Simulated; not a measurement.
# Bond angles in 47SiO₂–30Li₂O–23SrO (mol %) glass

A 47SiO₂–30Li₂O–23SrO (mol %) glass at 2.81 g/cm³. 119 atoms were melted at 4000 K with the pair potential of Pedone and co-workers (2006) and cooled to 300 K at 25 K/ps. After that cell and atoms were relaxed with revPBE, which took the density from 2.91 to 2.81 g/cm³.

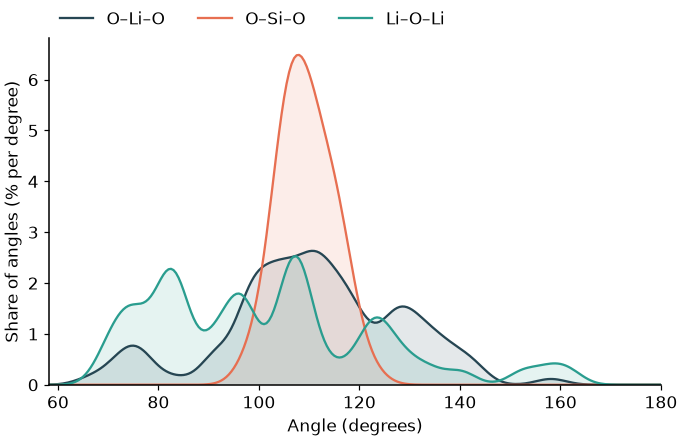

The O–Li–O angles average 110.6° with a standard deviation of 17.7°; 13 of the 26 Li atoms have three neighbours and 13 four, counted to 2.5 Å. The O–Si–O angles average 109.4° with a standard deviation of 5.2°; nearly all Si atoms have four neighbours. The Li–O–Li angles average 101.8° with a standard deviation of 22.4°. The curves are smoothed by 3°.

Values given without a source come from calculations.

The run (cell relaxation, revPBE, Sr10Li26Si20O63, 119 atoms, k-mesh 1×1×1, cutoff 420 eV) took 11 min on 4 threads of Arm Neoverse V2, shared host.
